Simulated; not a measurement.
C₂H₂F₂ (SMILES F/C=C\F)

Input file:

```
crystal:
  periodic: [false, false, false]
  atoms:
    - {symbol: C, position_ang: [0.565212, -0.037466, 0.377659]}
    - {symbol: C, position_ang: [-0.665640, 0.246870, -0.005796]}
    - {symbol: F, position_ang: [-0.935526, 0.928277, -1.115199]}
    - {symbol: F, position_ang: [1.639030, 0.333571, -0.313116]}
    - {symbol: H, position_ang: [-1.534496, -0.058581, 0.561951]}
    - {symbol: H, position_ang: [0.776691, -0.592501, 1.281961]}
basis:
  gaussian:
    orbitals: def2-TZVPD
output: {forces: true, orbitals: {seedname: orbitals}}
hamiltonian:
  xc: {name: PBE0}
```

Launched as:

```sh
dft run input.yaml --threads 2 --pin off --max-ram 4350MiB --events-out events.jsonl --progress --plain --runs-dir runs
```

Geometry: PBE0-D4/def2-TZVP.

Theory: isolated molecule in a Gaussian basis; Kohn-Sham density functional theory, functional PBE0.

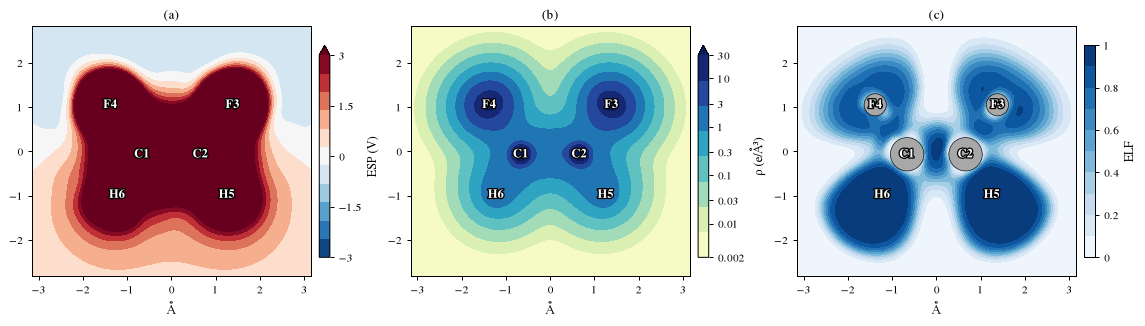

Figure 1. (a) molecular electrostatic potential; (b) electron density; (c) electron localisation function on the molecular plane. Grey discs cover the atomic cores in the ELF map.

**Describe what can be read from this map.**

Atoms in the plane: C, F and H.
C–C (1.32 Å): ρ is about 2.5 e/Å³ halfway; the ELF peaks at about 0.95 between the atoms: a multiple bond.
C–F (1.33 Å): ρ is about 2.4 e/Å³ halfway; the ELF peaks at about 0.85 between the atoms: a polar covalent bond.
C–H (1.08 Å): ρ at the midpoint is about 2.1 e/Å³; the ELF climbs to about 1 towards the hydrogen, as it does in any bond to H (a covalent bond by its length).
The ELF also peaks beside F3 and F4, away from the bonds: lone-pair regions.
In this plane, outside the dense part of the molecule, the potential is most negative (−0.8 V) near F3 and F4.

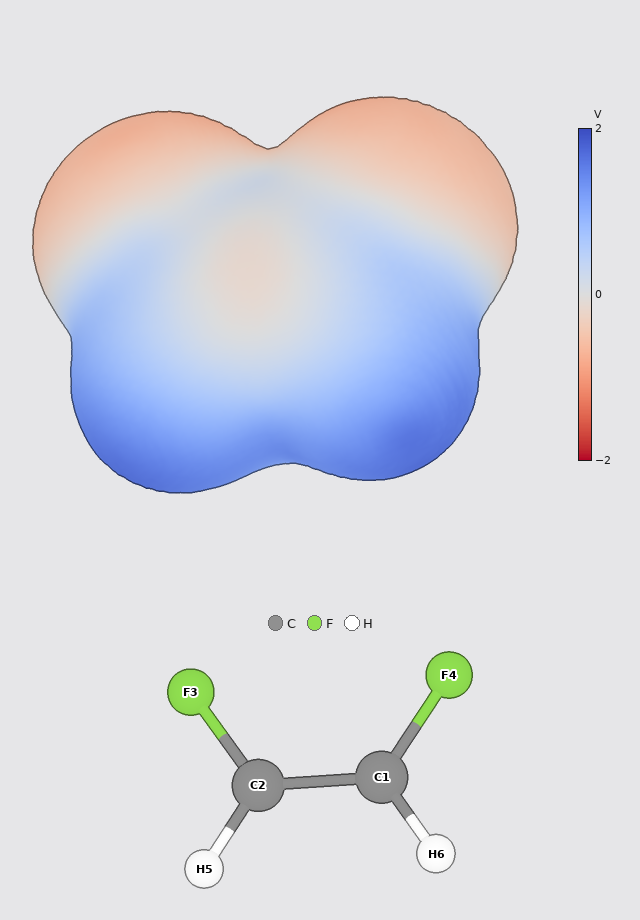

Figure 2. The molecular electrostatic potential painted on the density surface at 0.002 e/bohr³, seen at a tilt; red is negative and blue positive. The bare structure is drawn below in the same view.

**Where is the surface potential most negative and most positive?**

The most negative region (about −0.8 V) lies over F3 and F4, the most positive (about +1.6 V) over H5 and H6.

**How polar is the molecule by this calculation?**

Its dipole moment is 2.22 D.

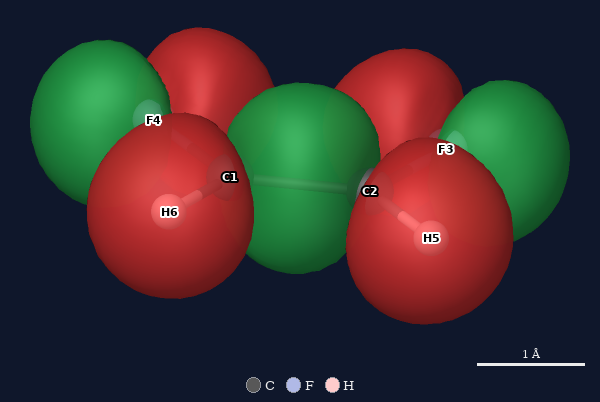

Figure 3. The HOMO−1 at ±0.1 Å⁻³ᐟ² (green and red are the two phases), seen at an oblique angle.

**Describe this orbital and give its energy.**

It lies mainly on F4 (about 30 %), F3 (about 30 %), C2 (about 15 %), C1 (about 15 %), H5 (about 5 %) and H6 (about 5 %); it is symmetric in the molecular plane (an in-plane orbital: σ, lone-pair or in-plane π type). Its energy is −10.87 eV.

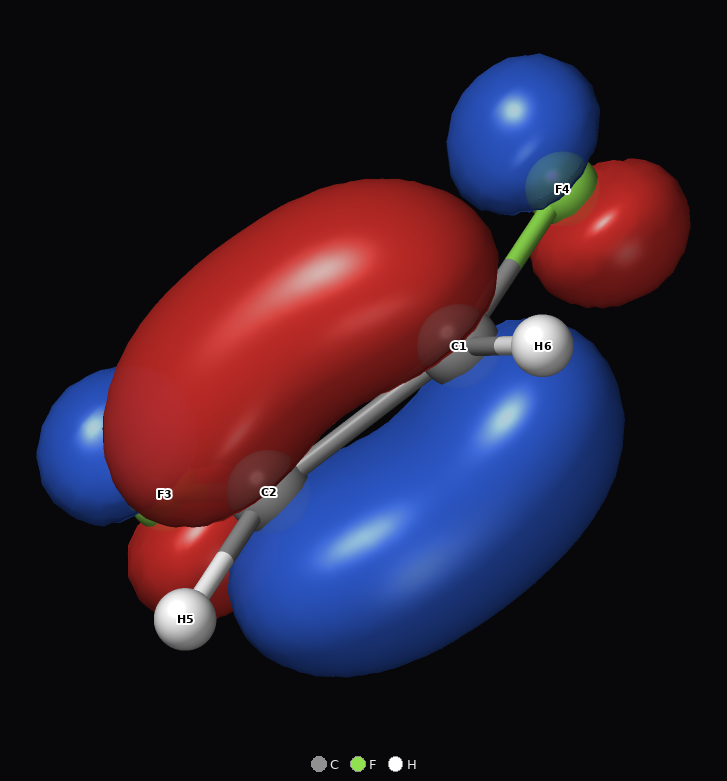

Figure 4. The HOMO at ±0.2 Å⁻³ᐟ² (red and blue are the two phases), seen at an oblique angle.

**What is the character of this orbital?**

By Hirshfeld shares it lies mainly on C1 (about 35 %), C2 (about 35 %), F3 (about 15 %) and F4 (about 15 %); it changes sign across the molecular plane (π type); π-bonding across C1–C2; π-antibonding (a node) across C1–F4 and C2–F3. Its energy is −7.65 eV.

Cost: the run behind this (6 atoms in its input) took 2.4 s on 2 threads of Arm Neoverse V1. The host was shared, so the time is rough. The program was a development build.
